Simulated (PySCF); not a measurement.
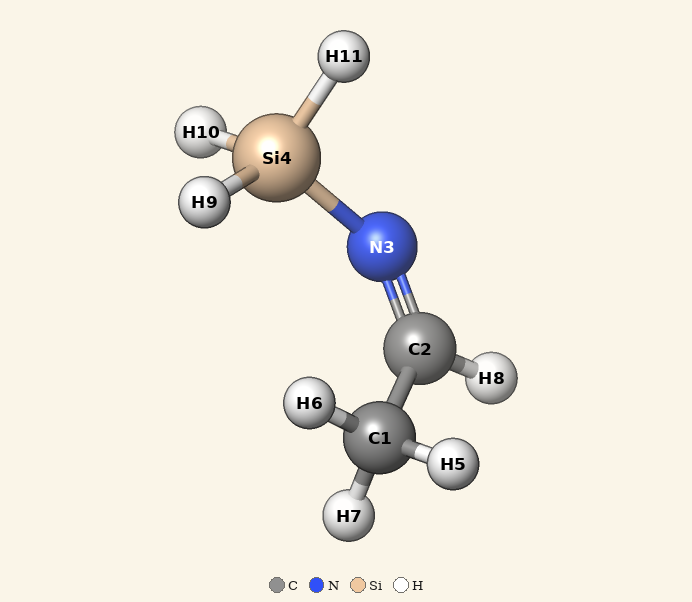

Computed geometry: GFN2-xTB optimisation. No frequency run is at hand to confirm it as a minimum. Method: B3LYP/pcJ-1 indirect spin-spin coupling, non-relativistic, gas phase (PySCF 2.14.0). Isotopes: 13C, 1H, 15N, 29Si.

Give the spin–spin coupling constants of these pairs, with the number of bonds between them: C2/N3, Si4/H11, C1/N3, C1/Si4, N3/H7.

```json
{"pair": "C2, N3", "bonds apart": "1", "J (Hz)": "−13.9"}
{"pair": "Si4, H11", "bonds apart": "1", "J (Hz)": "−233.6"}
{"pair": "C1, N3", "bonds apart": "2", "J (Hz)": "3.3"}
{"pair": "C1, Si4", "bonds apart": "3", "J (Hz)": "−10.0"}
{"pair": "N3, H7", "bonds apart": "3", "J (Hz)": "−2.5"}
```

The geometry is semi-empirical. Around Si such bond lengths and angles can be off by a tenth of an ångström or more and by several degrees, and values that hang on the shape move with them.

Timing: the B3LYP/pcJ-1 indirect spin-spin coupling run behind this (11 atoms in its input) took 18 s (wall time) on one thread of Arm Neoverse V1, with a peak memory of 0.76 GiB. The host was shared, so the time is rough.
